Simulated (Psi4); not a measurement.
## Property calculation of CHClGeNO

CHClGeNO, multiplicity 2, computed with B3LYP/6-31G*, UKS (Psi4 1.11).

The geometry comes from this level: PBE0-D4/def2-TZVP.

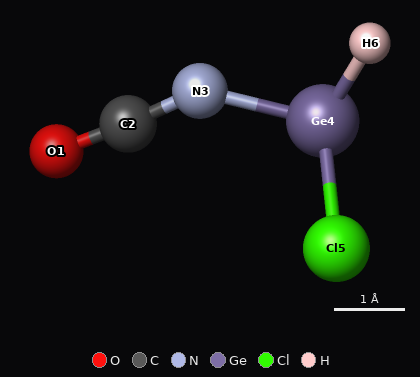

*The input geometry (ball-and-stick view, seen at a tilt; atoms are numbered from 1 in the order of the input). Sticks mark near contacts.*

Bond lengths as drawn: Cl–Ge 2.16 Å, C–N 1.21 Å, C–O 1.16 Å, Ge–H 1.55 Å and Ge–N 1.83 Å.

## Input (chclgeno.dat)
```
memory 1600 mb

molecule {
  0 2
  O      0.024100    -1.617100    -2.245100
  C     -0.242900    -1.020000    -1.284700
  N     -0.575200    -0.454300    -0.273000
  Ge    -0.153300     1.067300     0.651100
  Cl     1.946900     0.976200     1.132800
  H     -0.957700     0.983900     1.972700
  symmetry c1
}

set {
  basis 6-31G*
  reference uks
  puream true
  scf_type cd
  dft_radial_points 99
  dft_spherical_points 590
  cholesky_tolerance 0.001
  maxiter 100
}

energy_value, wavefunction = energy("b3lyp", return_wfn=True)
oeprop(wavefunction, "DIPOLE", "QUADRUPOLE", "MULLIKEN_CHARGES", "LOWDIN_CHARGES")
```

Hardware: 1 thread of AMD EPYC (Zen 5), 24 GiB of memory available, shared host.

Run as:
```bash
psi4 chclgeno.dat chclgeno.out -n 1
```

## Log
```
Psi4 1.11 release

   => Loading Basis Set <=

    Name: 6-31G*
    Role: ORBITAL
    Keyword: BASIS

         ---------------------------------------------------------
                                   SCF
                              UKS Reference
                        1 Threads,   1525 MiB Core
         ---------------------------------------------------------

  ==> Geometry <==

    Molecular point group: c1
    Full point group: C1

    Geometry (in Angstrom), charge = 0, multiplicity = 2:

       Center              X                  Y                   Z               Mass
    ------------   -----------------  -----------------  -----------------  -----------------
         O           -0.273470076690    -2.075027558997    -2.472765936411    15.994914619570
         C           -0.540470076690    -1.477927558997    -1.512365936411    12.000000000000
         N           -0.872770076690    -0.912227558997    -0.500665936411    14.003074004430
         GE          -0.450870076690     0.609372441003     0.423434063589    73.921177761000
         CL           1.649329923310     0.518272441003     0.905134063589    34.968852682000
         H           -1.255270076690     0.525972441003     1.745034063589     1.007825032230

  Running in c1 symmetry.

  Rotational constants: A =      0.15558  B =      0.04943  C =      0.03831 [cm^-1]
  Rotational constants: A =   4664.24893  B =   1481.98410  C =   1148.53153 [MHz]
  Nuclear repulsion =  387.020344748944240

  Charge       = 0
  Multiplicity = 2
  Electrons    = 71
  Nalpha       = 36
  Nbeta        = 35

  ==> Algorithm <==

  SCF Algorithm Type is CD.
  DIIS enabled.
  MOM disabled.
  Fractional occupation disabled.
  Guess Type is SAD.
  Energy threshold   = 1.00e-06
  Density threshold  = 1.00e-06
  Integral threshold = 1.00e-12

  ==> Primary Basis <==

  Basis Set: 6-31G*
    Blend: 6-31G*
    Number of shells: 40
    Number of basis functions: 94
    Number of Cartesian functions: 101
    Spherical Harmonics?: true
    Max angular momentum: 2

  ==> DFT Potential <==

   => LibXC <=

    Version 7.1.2

   => Composite Functional: B3LYP <=

    B3LYP Hyb-GGA Exchange-Correlation Functional

    Deriv               =              1
    GGA                 =           TRUE
    Meta                =          FALSE

    Exchange Hybrid     =           TRUE
    MP2 Hybrid          =          FALSE

   => Exchange Functionals <=

    0.0800   Slater exchange
    0.7200         Becke 88

   => Exact (HF) Exchange <=

    0.2000               HF

   => Correlation Functionals <=

    0.1900   Vosko, Wilk & Nusair (VWN5_RPA)
    0.8100   Lee, Yang & Parr

   => LibXC Density Thresholds  <==

    XC_HYB_GGA_XC_B3LYP:  1.00E-15

   => Molecular Quadrature <=

    Radial Scheme          =       TREUTLER
    Pruning Scheme         =           NONE
    Nuclear Scheme         =       TREUTLER

    Blocking Scheme        =         OCTREE
    BS radius alpha        =              1
    Pruning alpha          =              1
    Radial Points          =             99
    Spherical Points       =            590
    Total Points           =         333882
    Total Blocks           =           2475
    Max Points             =            256
    Max Functions          =             90
    Weights Tolerance      =       1.00E-15

  ==> Integral Setup <==

  ==> CDJK: Cholesky-decomposed J/K Matrices <==

    J tasked:                     Yes
    K tasked:                     Yes
    wK tasked:                     No
    Integrals threads:              1
    Memory [MiB]:                 524
    Algorithm:                   Core
    Integral Cache:              NONE
    Schwarz Cutoff:             1E-12
    Cholesky tolerance:      1.00E-03
    No. Cholesky vectors:         357

  Cached 100.0% of DFT collocation blocks in 0.605 [GiB].

  Minimum eigenvalue in the overlap matrix is 2.9457324457E-03.
  Reciprocal condition number of the overlap matrix is 7.1552135961E-04.
    Using symmetric orthogonalization.

  ==> Pre-Iterations <==

  SCF Guess: Superposition of Atomic Densities via on-the-fly atomic UHF (no occupation information).

   -------------------------
    Irrep   Nso     Nmo
   -------------------------
     A         94      94
   -------------------------
    Total      94      94
   -------------------------

  ==> Iterations <==

                        Total Energy        Delta E     RMS |[F,P]|

   @UKS iter SAD: -2702.13670162381322   -2.70214e+03   0.00000e+00
   @UKS iter   1: -2704.13607394595238   -1.99937e+00   2.93400e-02 DIIS/ADIIS
   @UKS iter   2: -2701.67183186158354    2.46424e+00   5.18540e-02 DIIS/ADIIS
   @UKS iter   3: -2705.61549631105936   -3.94366e+00   4.61731e-03 DIIS/ADIIS
   @UKS iter   4: -2705.58784499115791    2.76513e-02   4.57175e-03 DIIS/ADIIS
   @UKS iter   5: -2705.66446165933530   -7.66167e-02   7.48833e-04 DIIS/ADIIS
   @UKS iter   6: -2705.66679243912085   -2.33078e-03   1.64250e-04 DIIS/ADIIS
   @UKS iter   7: -2705.66689565759361   -1.03218e-04   8.08162e-05 DIIS
   @UKS iter   8: -2705.66692279344761   -2.71359e-05   1.45723e-05 DIIS
   @UKS iter   9: -2705.66692417553804   -1.38209e-06   6.33952e-06 DIIS
   @UKS iter  10: -2705.66692445975377   -2.84216e-07   2.04724e-06 DIIS
   @UKS iter  11: -2705.66692448552249   -2.57687e-08   6.66953e-07 DIIS
  Energy and wave function converged.

  ==> Post-Iterations <==

   Electrons on quadrature grid:
      Nalpha   =   35.9999998285 ; deviation = -1.715e-07
      Nbeta    =   34.9999998254 ; deviation = -1.746e-07
      Ntotal   =   70.9999996539 ; deviation = -3.461e-07

   @Spin Contamination Metric:   2.268809908E-03
   @S^2 Expected:                7.500000000E-01
   @S^2 Observed:                7.522688099E-01
   @S   Expected:                5.000000000E-01
   @S   Observed:                5.000000000E-01

    Orbital Energies [Eh]
    ---------------------

    Alpha Occupied:

       1A   -398.792434     2A   -101.531044     3A    -49.868659
       4A    -44.392150     5A    -44.391344     6A    -44.390566
       7A    -19.213243     8A    -14.368550     9A    -10.340954
      10A     -9.463845    11A     -7.225454    12A     -7.218879
      13A     -7.217967    14A     -6.299676    15A     -4.471163
      16A     -4.470034    17A     -4.467100    18A     -1.276517
      19A     -1.274168    20A     -1.271967    21A     -1.270874
      22A     -1.270026    23A     -1.127080    24A     -0.951525
      25A     -0.832875    26A     -0.623490    27A     -0.520549
      28A     -0.482389    29A     -0.477446    30A     -0.465151
      31A     -0.405461    32A     -0.359349    33A     -0.342882
      34A     -0.331408    35A     -0.315372    36A     -0.245054

    Alpha Virtual:

      37A     -0.029334    38A     -0.003400    39A      0.028029
      40A      0.057650    41A      0.065911    42A      0.113251
      43A      0.137583    44A      0.164069    45A      0.194347
      46A      0.232160    47A      0.366651    48A      0.380617
      49A      0.398065    50A      0.420632    51A      0.466922
      52A      0.483432    53A      0.483701    54A      0.526233
      55A      0.543977    56A      0.573244    57A      0.628579
      58A      0.712705    59A      0.783172    60A      0.791425
      61A      0.821890    62A      0.845871    63A      0.863851
      64A      0.865568    65A      0.923255    66A      0.936500
      67A      0.961284    68A      1.022198    69A      1.034691
      70A      1.056485    71A      1.124595    72A      1.207555
      73A      1.394563    74A      1.411140    75A      1.423538
      76A      1.439584    77A      1.566198    78A      1.745780
      79A      1.812294    80A      1.911432    81A      2.025893
      82A      2.031385    83A      2.091781    84A      2.177104
      85A      2.618075    86A      2.925587    87A      2.929576
      88A      2.960481    89A      3.235564    90A      3.293328
      91A      3.309136    92A      3.328690    93A      3.411956
      94A      3.456875

    Beta Occupied:

       1A   -398.791271     2A   -101.530065     3A    -49.867961
       4A    -44.391116     5A    -44.390518     6A    -44.389839
       7A    -19.212024     8A    -14.366927     9A    -10.340601
      10A     -9.462918    11A     -7.223525    12A     -7.217446
      13A     -7.217217    14A     -6.297544    15A     -4.469696
      16A     -4.467414    17A     -4.465198    18A     -1.274585
      19A     -1.272229    20A     -1.268841    21A     -1.268292
      22A     -1.267069    23A     -1.124942    24A     -0.946463
      25A     -0.826785    26A     -0.612993    27A     -0.517576
      28A     -0.476287    29A     -0.473997    30A     -0.455547
      31A     -0.392097    32A     -0.347237    33A     -0.337852
      34A     -0.322176    35A     -0.313195

    Beta Virtual:

      36A     -0.153685    37A     -0.021779    38A      0.007405
      39A      0.032951    40A      0.067111    41A      0.076282
      42A      0.118096    43A      0.145866    44A      0.175453
      45A      0.200517    46A      0.237327    47A      0.372506
      48A      0.391524    49A      0.414357    50A      0.425387
      51A      0.475139    52A      0.488158    53A      0.494772
      54A      0.534161    55A      0.547568    56A      0.577625
      57A      0.639174    58A      0.719000    59A      0.786429
      60A      0.794201    61A      0.824398    62A      0.850567
      63A      0.868588    64A      0.871833    65A      0.929991
      66A      0.939576    67A      0.968269    68A      1.032547
      69A      1.037689    70A      1.068142    71A      1.127154
      72A      1.214977    73A      1.397292    74A      1.413075
      75A      1.426123    76A      1.442621    77A      1.568670
      78A      1.749902    79A      1.815982    80A      1.913056
      81A      2.028567    82A      2.034096    83A      2.094273
      84A      2.181034    85A      2.620846    86A      2.927447
      87A      2.930793    88A      2.963380    89A      3.238812
      90A      3.299373    91A      3.316433    92A      3.337530
      93A      3.418008    94A      3.462167

    Final Occupation by Irrep:
              A
    DOCC [    35 ]
    SOCC [     1 ]
    NA   [    36 ]
    NB   [    35 ]

  @UKS Final Energy: -2705.66692448552249

   => Energetics <=

    Nuclear Repulsion Energy =            387.0203447489442397
    One-Electron Energy =               -4528.5812501008531399
    Two-Electron Energy =                1539.4831758548680227
    DFT Exchange-Correlation Energy =    -103.5891949884812675
    Empirical Dispersion Energy =           0.0000000000000000
    VV10 Nonlocal Energy =                  0.0000000000000000
    Total Energy =                      -2705.6669244855224861

  UHF NO Occupations:
  HONO-2 :   34  A 1.9997566
  HONO-1 :   35  A 1.9993142
  HONO-0 :   36  A 1.0000000
  LUNO+0 :   37  A 0.0006858
  LUNO+1 :   38  A 0.0002434
  LUNO+2 :   39  A 0.0000935
  LUNO+3 :   40  A 0.0000342

Computation Completed

Properties will be evaluated at   0.000000,   0.000000,   0.000000 [a0]

Properties computed using the SCF density matrix

 Multipole Moments:

 ------------------------------------------------------------------------------------
     Multipole            Electronic (a.u.)      Nuclear  (a.u.)        Total (a.u.)
 ------------------------------------------------------------------------------------

 L = 1.  Multiply by 2.5417464519 to convert [e a0] to [Debye]
 Dipole X            :         -2.1390278            1.5411181           -0.5979098
 Dipole Y            :          6.2533072           -5.7010329            0.5522743
 Dipole Z            :          3.4971133           -3.1724372            0.3246760
 Magnitude           :                                                    0.8763090

 ------------------------------------------------------------------------------------

	total time  =         12 seconds =       0.20 minutes

Properties will be evaluated at   0.000000,   0.000000,   0.000000 [a0]
OEProp: No title given, name of density matrix used for the following properties is 'SCF alpha density'

 Multipole Moments:

 ------------------------------------------------------------------------------------
     Multipole            Electronic (a.u.)      Nuclear  (a.u.)        Total (a.u.)
 ------------------------------------------------------------------------------------

 L = 1.  Multiply by 2.5417464519 to convert [e a0] to [Debye]
 Dipole X            :         -2.1390278            1.5411181           -0.5979098
 Dipole Y            :          6.2533072           -5.7010329            0.5522743
 Dipole Z            :          3.4971133           -3.1724372            0.3246760
 Magnitude           :                                                    0.8763090

 L = 2.  Multiply by 1.3450342976 to convert [e a0^2] to [Debye ang]
 Quadrupole XX       :       -256.3505071          221.4371929          -34.9133142
 Quadrupole XY       :        -72.6385412           71.3675265           -1.2710147
 Quadrupole XZ       :       -109.8043095          108.7456579           -1.0586516
 Quadrupole YY       :       -285.5406979          250.3399123          -35.2007856
 Quadrupole YZ       :       -269.1038037          267.1373771           -1.9664266
 Quadrupole ZZ       :       -347.2402461          311.0573139          -36.1829321
 Traceless XX        :         40.0266432          -39.5076135            0.5190297
 Traceless YY        :         10.8364524          -10.6048941            0.2315584
 Traceless ZZ        :        -50.8630957           50.1125075           -0.7505881

 ------------------------------------------------------------------------------------
  Mulliken Charges: (a.u.)
   Center  Symbol    Alpha    Beta     Spin     Total
       1     O     4.17943  4.13550  0.04393 -0.31494
       2     C     2.73730  2.71757  0.01973  0.54512
       3     N     3.71947  3.66712  0.05235 -0.38659
       4    GE    16.19328 15.55277  0.64051  0.25395
       5    CL     8.63439  8.53332  0.10107 -0.16771
       6     H     0.53613  0.39371  0.14242  0.07016

   Total alpha = 36.00000, Total beta = 35.00000, Total charge = -0.00000

  Lowdin Charges: (a.u.)
   Center  Symbol    Alpha    Beta     Spin     Total
       1     O     4.06799  4.02574  0.04225 -0.09374
       2     C     2.92643  2.89925  0.02718  0.17433
       3     N     3.64760  3.59286  0.05474 -0.24046
       4    GE    16.23154 15.57082  0.66072  0.19764
       5    CL     8.59939  8.49101  0.10838 -0.09040
       6     H     0.52705  0.42033  0.10673  0.05262

  Total alpha = 36.00000, Total beta = 35.00000, Total charge =  0.00000

    Psi4 run time: 0:00:12.05
```

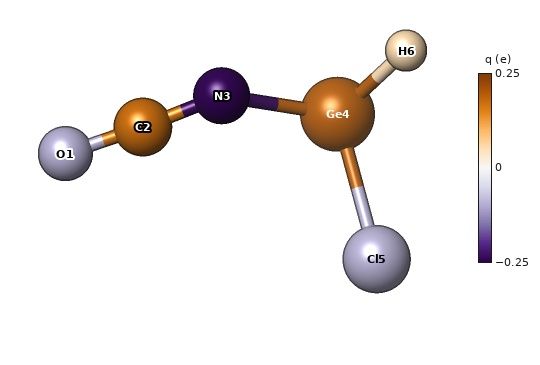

*Löwdin charges, as the colour of each atom (ball-and-stick view, seen on its broad side; atoms are numbered from 1 in the order of the input).*

By element: O −0.09, C +0.17, N −0.24, Ge +0.20, Cl −0.09 and H +0.05 e.

## Results in brief

- outcome: converged
- total energy: −2705.666924 hartree
- basis functions: 94
- ⟨S²⟩: 0.752
- dipole moment: 2.23 D
- wall time: 13 s
- peak memory: 0.88 GiB
